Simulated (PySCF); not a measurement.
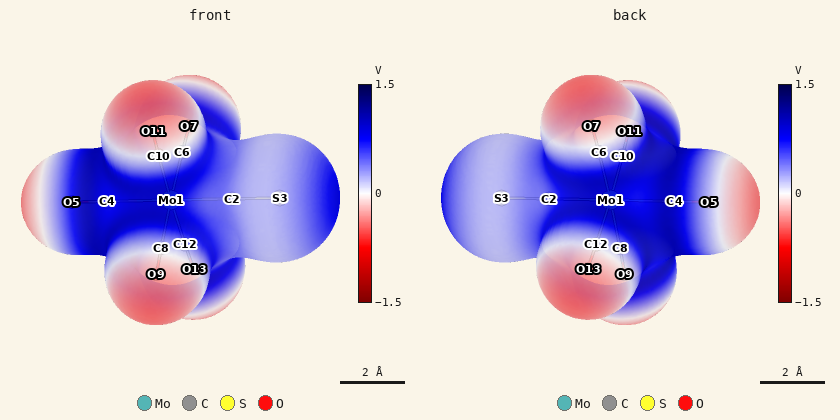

Figure. C6MoO5S (SMILES [O+]#[C-]->[Mo](<-[C-]#[O+])(<-[C-]#[O+])(<-[C-]#[O+])(<-[C-]#[O+])<-[C-]#[S+]). The electrostatic potential painted on the density surface at 0.002 e/bohr³, seen from the front and from behind; the colour scale runs from red (negative) to blue (positive).

Geometry: PBE0-D3(BJ)/def2-SVP; core potentials replace the inner electrons of Mo.

Method: CAM-B3LYP/def2-SVPD, SCF density, gas phase, scalar-relativistic core potentials on the heavy atoms in PySCF.

| atom | x (Å) | y (Å) | z (Å) |
| --- | --- | --- | --- |
| Mo | 0.0047 | -0.0036 | -0.0482 |
| C | -0.0181 | -0.0155 | 1.9539 |
| S | -0.0414 | -0.0241 | 3.5018 |
| C | 0.0215 | 0.0104 | -2.1341 |
| O | 0.0284 | 0.0193 | -3.2742 |
| C | 2.0603 | -0.0008 | 0.0021 |
| O | 3.2000 | 0.0002 | 0.0521 |
| C | -2.0509 | -0.0085 | -0.0396 |
| O | -3.1915 | -0.0127 | -0.0146 |
| C | 0.0014 | 2.0516 | -0.0037 |
| O | -0.0020 | 3.1914 | 0.0445 |
| C | 0.0081 | -2.0598 | -0.0269 |
| O | 0.0101 | -3.1999 | 0.0091 |

Which sites attract a positive test charge, and which a negative one?

Answer. A positive charge is drawn to the negative regions and a negative charge to the positive ones. The most negative region (about −0.5 V) lies over O7, O9, O11 and O13, the most positive (about +1.0 V) over the C atoms.

Cost: a run of the TDDFT CAM-B3LYP/def2-SVPD calculation behind this (13 atoms in its input) took 9.3 min on one thread of Arm Neoverse V1, with a peak memory of 1.9 GiB. The host was shared, so the time is rough.
